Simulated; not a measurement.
```xyz
15

Ru    0.0016   -0.0057   -0.8429
C     1.2067    0.0842    1.0882
C     0.4458   -1.1341    1.1299
C    -0.9313   -0.7726    1.1354
C    -1.0200    0.6613    1.1132
C     0.3022    1.1987    1.1019
H     2.2941    0.1510    1.0645
H     0.8467   -2.1457    1.1531
H    -1.7728   -1.4641    1.1420
H    -1.9426    1.2407    1.1022
H     0.5724    2.2527    1.1155
C     1.2634   -0.0582   -2.1569
O     2.0965   -0.0906   -2.9938
C    -1.2651    0.0287   -2.1574
O    -2.0975    0.0535   -2.9949
```

Geometry: r2SCAN-D4/def2-SVPD; core potentials replace the inner electrons of Ru.

Method: RKS PBE0-D4/def2-TZVPD.

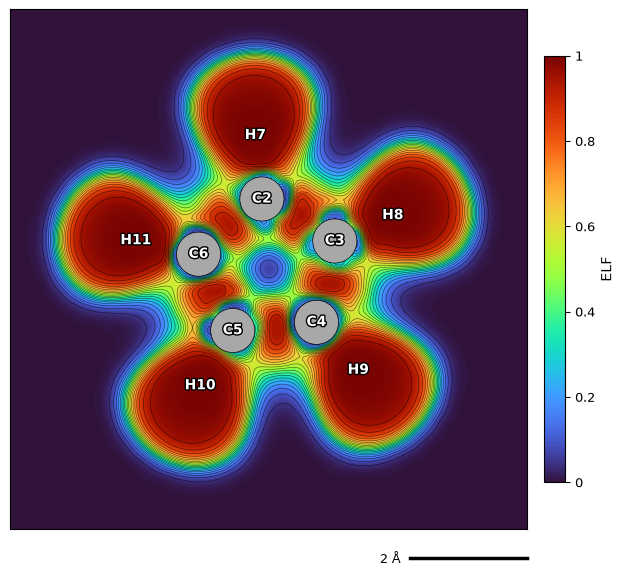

C7H5O2Ru (charge −1). ELF on the plane of atoms C2, C3 and C4. Grey discs cover the atomic cores.

> What do the fields say about this system?

The section cuts through C and H sites. C–C (1.42 Å): the ELF peaks at about 0.95 between the atoms; localised, covalent bonding. C–H (1.09 Å): the ELF climbs to about 1 towards the hydrogen, as it does in any bond to H; a covalent bond by its length.

The PBE0-D4/def2-TZVPD single point behind this (15 atoms in its input) took 19 s on 4 threads of Arm Neoverse V1. The command was `dft run in.yaml --threads 4 --pin off --events-out ev --progress --plain --max-ram 8704MiB`. The host was shared, and the program was a development build.
